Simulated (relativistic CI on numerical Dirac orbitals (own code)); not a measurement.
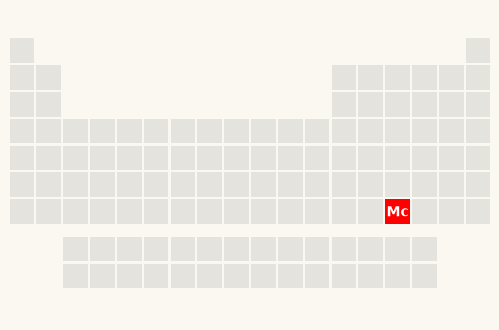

Fig. 1: The place of moscovium in the periodic table.

## Relativistic CI calculation for Mc⁸⁺

- system: Mc⁸⁺.
- method: Dirac-Coulomb-Breit CI, KLI orbitals optimised for each configuration, model QED (radiative potential, 1s self-energy scaled to tabulated hydrogen-like ionisation energies), numerical settings as typed (relativistic CI on numerical Dirac orbitals, in-house)

**The input**
```
atom Mc  Z=115  charge=8  electrons=107
nucleus A=290  rms_radius_fm=6.1036
hamiltonian dirac-coulomb  breit=on  qed=on  c_scale=0.4
orbitals kli  potential=per-configuration
slater_scale 1
correlation none
mixing on
grid step=0.0125 r_max=36
scf mixing=0.4 start=green max_iterations=78 tolerance=2e-08 node_fill=0.05
configurations
  [Rn] 5f14 6d5 7s2
end
```

Launched within a batch (the task file carries these settings):
```bash
python <driver script> task.json out
```

The program writes its results to a structured record and prints no log; tables and figures of this report are taken from that record.

**What the run reported**

```tsv
quantity	value
outcome	not converged
hardware	1 CPU thread, shared host
```

**Diagnosis**

One thing in this input was made wrong on purpose: speed of light. The run did not meet its convergence test, so its last values are not results. To bear in mind: SCF of 1s2 2s2 2p6 3s2 3p6 3d10 4s2 4p6 4d10 4f14 5s2 5p6 5d10 5f14 6s2 6p6 6d5 7s2 stopped: an orbital could not be found.
